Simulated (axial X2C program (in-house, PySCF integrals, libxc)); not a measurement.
**Run report: HsB⁺, relativistic diatomic calculation**

HsB⁺, single determinant with Ω = 2. Level asked for: HF, two-component X2C with atomic mean-field Coulomb and Gaunt terms, Hs dyall-cv3z, B dyall-v3z (cores contracted) (axial X2C program (in-house, PySCF integrals, libxc)).

## Input
```
{"zs": [108, 5], "q": 1, "bas": ["dyall-cv3z", "dyall-v3z"], "levels": ["PBE0", "HF", "BLYP"], "cc": true, "r0": 2.19, "thr": -2.0, "nmax": 90, "npts": 10, "nst": 2, "ntry": 6}
```

The line is the task of a batch: nuclear charges, charge, bases, the levels to run, a first guess of the distance and further settings. This report covers HF with spin-orbit coupling. The log is that of the reference distance 1.916 Å.

Launched within a batch (the task file carries these settings):
```bash
python <driver script> task.json out
```

## The program's output
```
two-component X2C + atomic mean field  HF
basis functions 263  fitting functions 1206  grid points 5076
iter        total energy     max residual
   1     -42787.113657655     2.03e+00
   2     -42787.165362062     1.51e-02
   3     -42787.167672077     5.17e-03
   4     -42787.168435937     3.20e-03
   5     -42787.168800428     2.48e-03
   6     -42787.169242157     2.03e-03
   7     -42787.169423815     1.76e-03
   8     -42787.169594677     1.29e-03
   9     -42787.169663501     8.34e-04
  10     -42787.169691863     6.57e-04
  11     -42787.169724496     3.60e-04
  12     -42787.169738371     1.32e-04
  13     -42787.169740697     6.13e-05
  14     -42787.169741694     3.58e-05
  15     -42787.169742222     2.91e-05
  16     -42787.169742538     3.11e-05
  17     -42787.169742787     3.33e-05
  18     -42787.169742691     3.29e-05
  19     -42787.169741910     2.99e-05
  20     -42787.169740208     2.32e-05
  21     -42787.169739474     2.32e-05
  22     -42787.169739233     2.05e-05
  23     -42787.169739161     1.96e-05
  24     -42787.169739161     1.63e-05
  25     -42787.169739180     1.19e-05
  26     -42787.169739193     8.04e-06
  27     -42787.169739200     4.64e-06
  28     -42787.169739202     2.70e-06
  29     -42787.169739203     1.73e-06
converged
one-electron -57861.32536880  Coulomb 15638.06267024  exact exchange -658.46950631  xc functional 0.00000000  nuclear repulsion 149.14180266  atomic mean-field constant -54.57933700
correlated 10  virtual 310  natural virtual 90  E(MP2) -0.278807140  MP2 remainder -0.013075528
iter   CCSD correlation   residual
   1     -0.259994034   1.60e-01
   2     -0.270345944   8.00e-02
   3     -0.275465203   4.45e-02
   4     -0.276062796   1.70e-02
   5     -0.276422739   7.66e-03
   6     -0.276477354   3.84e-03
   7     -0.276492303   1.98e-03
   8     -0.276521438   1.15e-03
   9     -0.276510353   7.00e-04
  10     -0.276518204   4.36e-04
  11     -0.276511714   2.71e-04
  12     -0.276515764   1.59e-04
  13     -0.276515029   8.23e-05
  14     -0.276515689   4.18e-05
  15     -0.276516207   2.24e-05
  16     -0.276516225   1.16e-05
(T) -0.018214250926708274  T1 0.0516  D1 0.1097  max T2 0.108
```

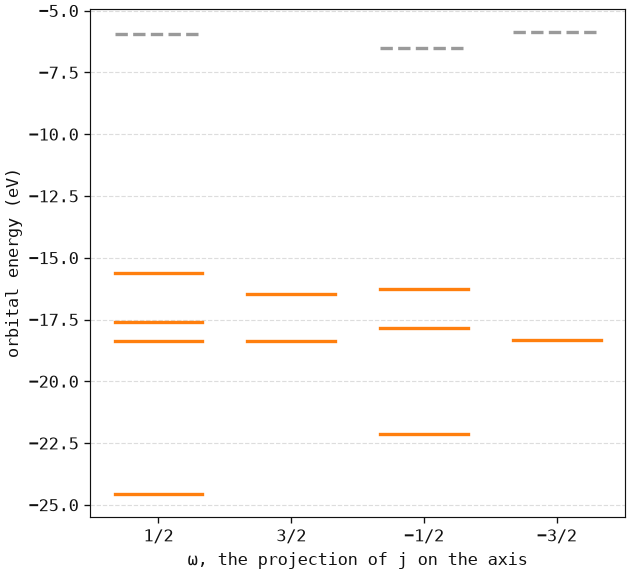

*Orbital energies near the frontier at 1.92 Å, filled (solid) and empty (dashed).*

The highest filled spinor (1/2; 49 % Hs d, 35 % Hs s) lies at −15.64 eV, the lowest empty one (−1/2; 54 % Hs p, 21 % B p) at −6.52 eV.

## Outcome

| quantity | value |
| --- | --- |
| outcome | 1 of 5 points not converged |
| hardware | 1 thread of Arm Neoverse V1, 24 GiB of memory available, shared host |
| wall time | 27 s |

## What went wrong

1 of the 5 points of the curve did not converge at the level reported and have no energy. The SCF at the reference distance, whose log is shown, did converge. The curve is incomplete. Hartree–Fock lacks correlation, so it usually binds too weakly.
